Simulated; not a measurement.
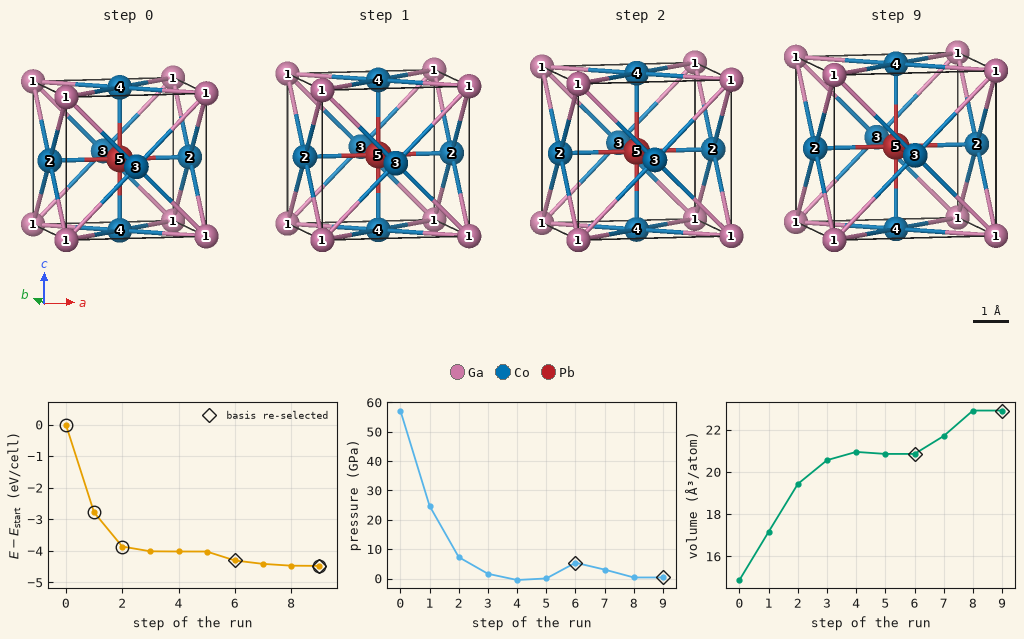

Frames of a relaxation of crystalline GaCo$_{3}$Pb (built on the cubic perovskite type) (coarse preliminary run), marked on the history of the run. Style: ball-and-stick. Shown: the cell of the calculation, slightly off an axis.

Case: cubic perovskite type (Pm-3m, No. 221).

The calculation used an electronic-structure code, DFT PBE, scalar-relativistic, plane waves, PAW.

The input:
```yaml
crystal:
  lattice:
    - [4.2063572436, 0.0, 0.0]
    - [0.0, 4.2063572436, 0.0]
    - [0.0, 0.0, 4.2063572436]
  atoms:
    - { symbol: Ga, position: [0.0, 0.0, 0.0] }
    - { symbol: Co, position: [0.0, 0.5, 0.5], spin: 0.86 }
    - { symbol: Co, position: [0.5, 0.0, 0.5], spin: 0.86 }
    - { symbol: Co, position: [0.5, 0.5, 0.0], spin: 0.86 }
    - { symbol: Pb, position: [0.5, 0.5, 0.5] }
basis:
  ecutwfc: 420
kpoints:
  mp_grid: { grid: [4, 4, 4] }
hamiltonian:
  xc: pbe
scf:
  occupations: { method: gaussian, width: 0.1 }
  lower_state_search: "off"
output:
  forces: true
  stress: true
  eigenvalues: true
  populations: true
magnetization:
  spin_polarized: true
relax:
  adjacent_minimum: "off"
  f_tol: 0.04
  max_steps: 70
  cell: { stress_tol: 0.4 }
```

Launched with:
```bash
dft run input.yaml --threads 1 --pin off --max-ram 2560MiB --backend cpu --events-out ev --progress --plain --runs-dir out
```

Q: What happens along the run?

A: The energy falls by 4.474 eV per cell of the calculation in 7 accepted moves (9 points after the start). All forces vanish by symmetry, so only the cell relaxes. Pressure: 57.25 GPa at the start and 0.35 GPa at the end. The SCF was repeated twice at an unchanged geometry on a basis and grid sized afresh for the cell, which shifted the energy by 0.284 eV per cell of the calculation at most. No atom moves by more than 0.005 Å relative to the cell. Cell: a = b = c 4.206 → 4.857 Å (+15.5 %). Volume +53.9 %. Among the contacts that change: Ga1–Co2 2.974 → 3.434 Å, Co2–Pb5 2.103 → 2.428 Å. The space group stays Pm-3m (No. 221). The run took 76 s on 1 thread of Arm Neoverse V2 (shared host), peak memory 0.48 GiB. Energy changes below include the shifts from bases selected anew. From step 0 to 1: volume +15.3 %, energy −2.779 eV per cell of the calculation. From step 1 to 2: volume +13.2 %, energy −1.082 eV per cell of the calculation. From step 2 to 9: volume +17.9 %, energy −0.612 eV per cell of the calculation.

```tsv
step	E − E(0), meV/atom	pressure, GPa	volume, Å³/atom	note
0	0.00	57.25	14.885	
1	-555.89	24.76	17.170	
2	-772.30	7.28	19.434	
3	-802.50	1.61	20.562	
4	-803.68	-0.51	20.953	
5	-803.87	0.02	20.858	
6	-860.64	5.38	20.858	same geometry, new basis
7	-882.18	3.03	21.708	
8	-893.57	0.35	22.912	
9	-894.79	0.35	22.912	same geometry, new basis
```

Limits of the set-up: the k-point mesh may be coarse for a cell with partly filled bands.
